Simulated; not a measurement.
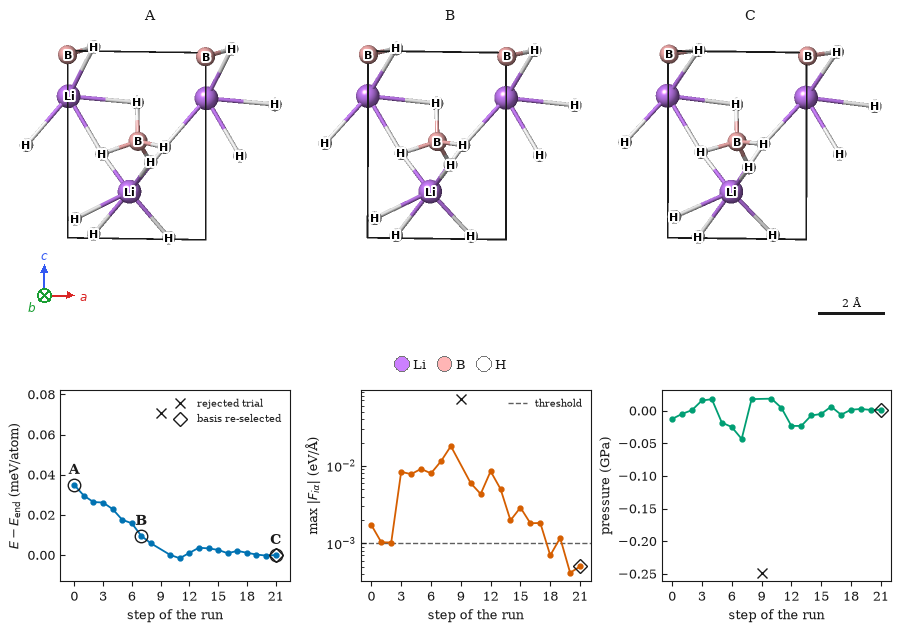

Frames of a relaxation of crystalline LiBH$_{4}$ (a generated structure, set up in P1), marked on the history of the run. A ball-and-stick model of the cell of the calculation, seen along the b axis.

Level of theory: DFT PBE, scalar-relativistic, plane waves, PAW. Set-up: plane-wave cutoff 420 eV; k-point mesh 6 × 6 × 4; occupations fixed; no spin polarisation; cell and atoms relaxed; force threshold 0.001 eV/Å; at most 60 steps.

> Describe the path.

The energy falls by less than 0.05 meV per atom in 19 accepted moves (21 points after the start). The largest force component goes from 0.0017 to 0.0005 eV/Å. Pressure: −0.01 GPa at the start and 0.00 GPa at the end. The line search rejected the trial step at point 9 of the run. The SCF was repeated once at an unchanged geometry on a basis and grid sized afresh for the cell, which shifted the energy by less than 0.05 meV per atom at most. The largest moves relative to the cell, 0.22 Å, are those of H atoms. By element the largest moves are H 0.22 Å, B 0.05 Å, Li 0.05 Å. The drawn cell changes at constant volume: a 4.238 → 4.256 Å (+0.4 %), b 4.303 → 4.289 Å (−0.3 %), c 5.757 → 5.751 Å (−0.1 %), α 93.6° → 93.3°, β 90.7° → 90.6°, γ 91.3° → 91.5°. Among the contacts that change: H–Li 2.138 → 2.179 Å, H–Li 2.119 → 2.086 Å, H–Li 2.003 → 1.971 Å, H–Li 1.914 → 1.944 Å. Among the angles between lasting bonds that change: H–Li–H 156.9° → 148.3°, H–Li–H 81.5° → 86.8°, Li–H–B 127.8° → 123.9°. The space group stays P1 (No. 1). From step 0 to 7: an H atom moves most (0.11 Å), energy 0.0 meV per atom. From step 7 to 21: an H atom moves most (0.12 Å), energy 0.0 meV per atom.

```csv
step,"E − E(0), meV/atom","largest force component, eV/Å","pressure, GPa","volume, Å³/atom",note
0,0.00,0.0017,-0.01,8.730,
1,-0.01,0.0010,0.00,8.726,
2,-0.01,0.0010,0.00,8.723,
3,-0.01,0.0084,0.02,8.724,
4,-0.01,0.0078,0.02,8.723,
5,-0.02,0.0092,-0.02,8.722,
6,-0.02,0.0080,-0.02,8.723,
7,-0.03,0.0115,-0.04,8.725,
8,-0.03,0.0180,0.02,8.724,
9,0.04,0.0737,-0.25,8.718,rejected
10,-0.03,0.0060,0.02,8.723,
11,-0.04,0.0043,0.00,8.723,
12,-0.03,0.0085,-0.02,8.728,
13,-0.03,0.0050,-0.02,8.732,
14,-0.03,0.0020,-0.01,8.732,
15,-0.03,0.0029,0.00,8.732,
16,-0.03,0.0018,0.01,8.731,
17,-0.03,0.0018,-0.01,8.732,
18,-0.03,0.0007,0.00,8.731,
19,-0.03,0.0012,0.00,8.731,
20,-0.04,0.0004,0.00,8.730,
21,-0.03,0.0005,0.00,8.730,"same geometry, new basis"
```

Timing: the PBE cell relaxation behind this (12 atoms in its input) took 5.9 min of wall time on one thread of Arm Neoverse V1, with a peak memory of 0.43 GiB. Command: `dft run input.yaml --threads 1 --pin off --max-ram 2560MiB --backend cpu --events-out ev --progress --plain --runs-dir out`. The host was shared with other jobs. The program was a development build.
